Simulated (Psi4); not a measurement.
# Single-point calculation of C2H5AlF2 (part 1 of 2)

The run: single-point calculation of C2H5AlF2, SMILES C[CH2][Al]([F])[F]. Method and program: MP2/def2-QZVPP, RHF (Psi4 1.11).

The geometry was optimised with PBE0/def2-TZVP.

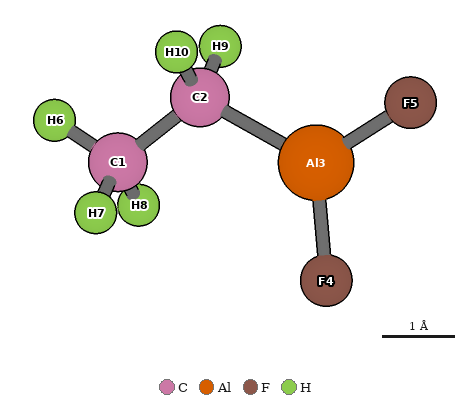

**Figure 1.** The input geometry (ball-and-stick view, seen at a tilt; atoms are numbered from 1 in the order of the input). Sticks mark near contacts. Bond lengths as drawn: Al–C 1.94 Å, Al–F 1.64 to 1.65 Å, C–C 1.53 Å and C–H 1.09 to 1.10 Å.

The input (c2h5alf2.py)
```python
import psi4

psi4.set_memory(5500000000)
psi4.set_num_threads(2)
psi4.set_output_file('output.dat', False)

with open('c2h5alf2.xyz') as f:
    atoms = ''.join(f.readlines()[2:])
molecule = psi4.geometry('0 1\n' + atoms + 'symmetry c1')

psi4.set_options({
    'basis': 'def2-QZVPP',
    'scf_type': 'df',
    'num_frozen_docc': 9,
})

result, w = psi4.energy('mp2', molecule=molecule, return_wfn=True)
print('E =', round(result, 9))
for k, v in sorted(psi4.core.scalar_variables().items()):
    print(f'{k:45s} {v:18.10f}')
```

File c2h5alf2.xyz
```
10
C2H5AlF2
C     -0.372588    -0.970334     0.847556
C      0.272995     0.363581     0.473898
Al     0.250137     0.814007    -1.409664
F     -0.430935    -0.170449    -2.538072
F      0.900673     2.218035    -1.964633
H     -0.303590    -1.161458     1.921953
H      0.105135    -1.808392     0.334996
H     -1.430813    -0.997426     0.577866
H     -0.206464     1.191033     1.011500
H      1.319353     0.394144     0.802138
```

Run on 2 threads of AMD EPYC (Zen 5), 32 GiB of memory available, shared host.

Command:
```bash
python c2h5alf2.py
```

The program's output
```
Psi4 1.11 release

   => Loading Basis Set <=

    Name: DEF2-QZVPP
    Role: ORBITAL
    Keyword: BASIS

         ---------------------------------------------------------
                                   SCF
                              RHF Reference
                        2 Threads,   5245 MiB Core
         ---------------------------------------------------------

  ==> Geometry <==

    Molecular point group: c1
    Full point group: C1

    Geometry (in Angstrom), charge = 0, multiplicity = 1:

       Center              X                  Y                   Z               Mass
    ------------   -----------------  -----------------  -----------------  -----------------
         C           -0.521047826917    -1.514724851637     1.943488842380    12.000000000000
         C            0.124535173083    -0.180809851637     1.569830842380    12.000000000000
         AL           0.101677173083     0.269616148363    -0.313731157620    26.981538530000
         F           -0.579394826917    -0.714839851637    -1.442139157620    18.998403162730
         F            0.752213173083     1.673644148363    -0.868700157620    18.998403162730
         H           -0.452049826917    -1.705848851637     3.017885842380     1.007825032230
         H           -0.043324826917    -2.352782851637     1.430928842380     1.007825032230
         H           -1.579272826917    -1.541816851637     1.673798842380     1.007825032230
         H           -0.354923826917     0.646642148363     2.107432842380     1.007825032230
         H            1.170893173083    -0.150246851637     1.898070842380     1.007825032230

  Running in c1 symmetry.

  Rotational constants: A =      0.20224  B =      0.08324  C =      0.06026 [cm^-1]
  Rotational constants: A =   6063.02077  B =   2495.32628  C =   1806.51897 [MHz]
  Nuclear repulsion =  219.284130407323062

  Charge       = 0
  Multiplicity = 1
  Electrons    = 48
  Nalpha       = 24
  Nbeta        = 24

  ==> Algorithm <==

  SCF Algorithm Type is DF.
  DIIS enabled.
  MOM disabled.
  Fractional occupation disabled.
  Guess Type is SAD.
  Energy threshold   = 1.00e-08
  Density threshold  = 1.00e-08
  Integral threshold = 1.00e-12

  ==> Primary Basis <==

  Basis Set: DEF2-QZVPP
    Blend: DEF2-QZVPP
    Number of shells: 140
    Number of basis functions: 448
    Number of Cartesian functions: 549
    Spherical Harmonics?: true
    Max angular momentum: 4

   => Loading Basis Set <=

    Name: (DEF2-QZVPP AUX)
    Role: JKFIT
    Keyword: DF_BASIS_SCF

  ==> Integral Setup <==

  DFHelper Memory: AOs need 0.726 GiB; user supplied 3.842 GiB.
  SCF_SUBTYPE=INCORE selected. In-core MEM_DF algorithm will be used.
  Using in-core AOs.

  ==> MemDFJK: Density-Fitted J/K Matrices <==

    J tasked:                   Yes
    K tasked:                   Yes
    wK tasked:                   No
    Memory [MiB]:              3933
    Algorithm:                 Core
    Schwarz Cutoff:           1E-12
    Mask sparsity (%):      12.8328
    Fitting Condition:        1E-10

   => Auxiliary Basis Set <=

  Basis Set: (DEF2-QZVPP AUX)
    Blend: DEF2-UNIVERSAL-JKFIT
    Number of shells: 168
    Number of basis functions: 522
    Number of Cartesian functions: 619
    Spherical Harmonics?: true
    Max angular momentum: 4

  Minimum eigenvalue in the overlap matrix is 7.6018569061E-05.
  Reciprocal condition number of the overlap matrix is 7.1337871732E-06.
    Using symmetric orthogonalization.

  ==> Pre-Iterations <==

  SCF Guess: Superposition of Atomic Densities via on-the-fly atomic UHF (no occupation information).

   -------------------------
    Irrep   Nso     Nmo
   -------------------------
     A        448     448
   -------------------------
    Total     448     448
   -------------------------

  ==> Iterations <==

                           Total Energy        Delta E     RMS |[F,P]|

   @DF-RHF iter SAD:  -518.32232249750871   -5.18322e+02   0.00000e+00
   @DF-RHF iter   1:  -519.54743226606627   -1.22511e+00   1.57464e-03 DIIS/ADIIS
   @DF-RHF iter   2:  -519.69814475015619   -1.50712e-01   9.81451e-04 DIIS/ADIIS
   @DF-RHF iter   3:  -519.75799751157342   -5.98528e-02   9.80763e-05 DIIS
   @DF-RHF iter   4:  -519.75961831684572   -1.62081e-03   3.94455e-05 DIIS
   @DF-RHF iter   5:  -519.75985613232842   -2.37815e-04   1.04948e-05 DIIS
   @DF-RHF iter   6:  -519.75987356984217   -1.74375e-05   2.05600e-06 DIIS
   @DF-RHF iter   7:  -519.75987463262811   -1.06279e-06   5.03015e-07 DIIS
   @DF-RHF iter   8:  -519.75987469729637   -6.46683e-08   1.21693e-07 DIIS
   @DF-RHF iter   9:  -519.75987470153950   -4.24313e-09   4.42093e-08 DIIS
   @DF-RHF iter  10:  -519.75987470202301   -4.83510e-10   1.39439e-08 DIIS
   @DF-RHF iter  11:  -519.75987470206314   -4.01315e-11   4.03367e-09 DIIS
  Energy and wave function converged.

  ==> Post-Iterations <==

    Orbital Energies [Eh]
    ---------------------

    Doubly Occupied:

       1A    -58.491328     2A    -26.254254     3A    -26.254190
       4A    -11.227678     5A    -11.219234     6A     -4.904493
       7A     -3.221681     8A     -3.219711     9A     -3.218159
      10A     -1.546879    11A     -1.538260    12A     -1.025015
      13A     -0.845756    14A     -0.696556    15A     -0.660833
      16A     -0.641266    17A     -0.634569    18A     -0.620827
      19A     -0.615671    20A     -0.610109    21A     -0.584493
      22A     -0.524980    23A     -0.501168    24A     -0.427412

    Virtual:

      25A      0.059177    26A      0.062131    27A      0.088634
      28A      0.090229    29A      0.134228    30A      0.139375
      31A      0.156736    32A      0.178091    33A      0.190085
      34A      0.191996    35A      0.201878    36A      0.232086
      37A      0.240960    38A      0.247358    39A      0.260553
      40A      0.266982    41A      0.282970    42A      0.283686
      43A      0.307531    44A      0.322576    45A      0.347647
      46A      0.357900    47A      0.387704    48A      0.421172
      49A      0.424624    50A      0.456758    51A      0.462382
      52A      0.465106    53A      0.471164    54A      0.493154
      55A      0.534213    56A      0.545521    57A      0.548603
      58A      0.565152    59A      0.579447    60A      0.605350
      61A      0.627385    62A      0.629083    63A      0.629684
      64A      0.643199    65A      0.656572    66A      0.663410
      67A      0.669563    68A      0.679854    69A      0.683175
      70A      0.703367    71A      0.712113    72A      0.736517
      73A      0.755985    74A      0.764918    75A      0.767358
      76A      0.776641    77A      0.793281    78A      0.847339
      79A      0.856853    80A      0.867526    81A      0.908385
      82A      0.944977    83A      0.964649    84A      0.970360
      85A      0.974822    86A      0.979471    87A      0.999550
      88A      1.001149    89A      1.011690    90A      1.042743
      91A      1.085104    92A      1.089869    93A      1.094934
      94A      1.111527    95A      1.145995    96A      1.153492
      97A      1.173248    98A      1.205310    99A      1.215324
     100A      1.239760   101A      1.246476   102A      1.267681
     103A      1.311327   104A      1.340391   105A      1.367023
     106A      1.368229   107A      1.390302   108A      1.399902
     109A      1.414246   110A      1.459048   111A      1.480685
     112A      1.530787   113A      1.533972   114A      1.560688
     115A      1.577287   116A      1.621490   117A      1.624210
     118A      1.636759   119A      1.641552   120A      1.659735
     121A      1.690295   122A      1.711348   123A      1.742771
     124A      1.759958   125A      1.788732   126A      1.808015
     127A      1.809847   128A      1.823977   129A      1.840932
     130A      1.871904   131A      1.916294   132A      1.949051
     133A      1.952180   134A      1.973314   135A      2.016341
     136A      2.034602   137A      2.038481   138A      2.053184
     139A      2.078669   140A      2.083213   141A      2.084046
     142A      2.101049   143A      2.114304   144A      2.153135
     145A      2.182853   146A      2.190386   147A      2.221029
     148A      2.227440   149A      2.249192   150A      2.256337
     151A      2.273333   152A      2.296028   153A      2.302328
     154A      2.309225   155A      2.331406   156A      2.342300
     157A      2.358788   158A      2.383431   159A      2.389696
     160A      2.403833   161A      2.423602   162A      2.430413
     163A      2.447897   164A      2.462995   165A      2.484862
     166A      2.540128   167A      2.542926   168A      2.544279
     169A      2.581132   170A      2.645944   171A      2.692388
     172A      2.707244   173A      2.720518   174A      2.757493
     175A      2.784891   176A      2.802442   177A      2.837160
     178A      2.839725   179A      2.866395   180A      2.870349
     181A      2.875383   182A      2.941325   183A      2.954840
     184A      2.971738   185A      3.007214   186A      3.041297
     187A      3.043780   188A      3.054216   189A      3.092719
     190A      3.093141   191A      3.147948   192A      3.159730
     193A      3.202469   194A      3.207758   195A      3.225237
     196A      3.241887   197A      3.244282   198A      3.316730
     199A      3.325423   200A      3.364465   201A      3.399531
     202A      3.408263   203A      3.434634   204A      3.474547
     205A      3.495447   206A      3.568881   207A      3.587255
     208A      3.592137   209A      3.614315   210A      3.679397
     211A      3.775780   212A      3.835369   213A      3.843354
     214A      3.913134   215A      3.993443   216A      4.011574
     217A      4.018053   218A      4.094642   219A      4.119219
     220A      4.119955   221A      4.204955   222A      4.208005
     223A      4.261908   224A      4.318026   225A      4.339064
     226A      4.486013   227A      4.504547   228A      4.505618
     229A      4.554842   230A      4.575276   231A      4.605334
     232A      4.632050   233A      4.635489   234A      4.664178
     235A      4.683986   236A      4.688251   237A      4.808318
     238A      4.847339   239A      4.914130   240A      4.926154
     241A      4.975123   242A      5.006609   243A      5.066680
     244A      5.166079   245A      5.177095   246A      5.263946
     247A      5.337947   248A      5.379217   249A      5.466951
     250A      5.477219   251A      5.581448   252A      5.610728
     253A      5.628677   254A      5.664314   255A      5.737442
     256A      5.750676   257A      5.762760   258A      5.855041
```

Timing: the Psi4 run behind this (10 atoms in its input) took 8.7 s (wall time) on 2 threads of AMD EPYC 9R45 (Zen 5). The machine was shared with other jobs.
